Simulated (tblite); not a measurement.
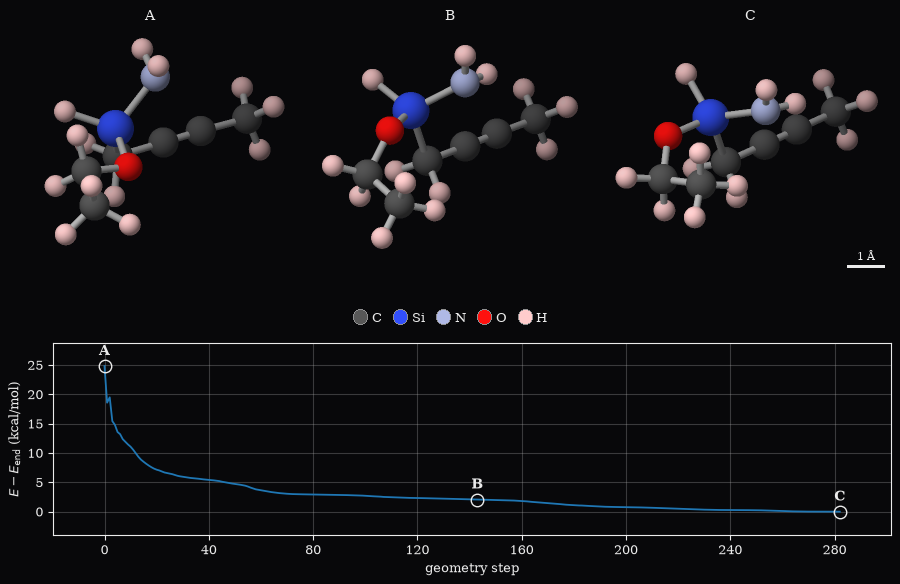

Frames of a relaxation of C₆H₁₃NOSi, marked on the history of the run. Style: ball-and-stick. Shown from a free direction.

All numbers below come from GFN2-xTB geometry optimisation, gas phase (tblite). 

**What happens along the run?**

Over 282 geometry steps the energy falls by 24.8 kcal/mol. The largest move after the best rigid fit is that of an H atom, 2.29 Å. By element the largest moves are H 2.29 Å, O 1.88 Å, N 1.29 Å, C 0.74 Å, Si 0.33 Å. Near-neighbour distances that change, for instance: O–Si 1.701 → 1.623 Å, C–Si 1.837 → 1.913 Å, N–Si 1.790 → 1.729 Å, H–N 1.053 → 1.008 Å. Among the angles between lasting bonds that change: Si–O–C 107.8° → 131.5°, Si–N–H 107.0° → 118.5°, O–Si–H 106.7° → 97.2°. Among other motions, groups turn about O–Si by about 170°, C–O by about 115°, C–Si by about 75°. From step 0 to 143: O and H atoms move most (1.49 Å), energy −22.8 kcal/mol. From step 143 to 282: an H atom moves most (1.04 Å), energy −2.07 kcal/mol.

The GFN2-xTB geometry optimisation behind this (22 atoms in its input) took 4.7 s of wall time on one thread of Arm Neoverse N1, with a peak memory of 0.19 GiB. The host was shared, so the time is rough.
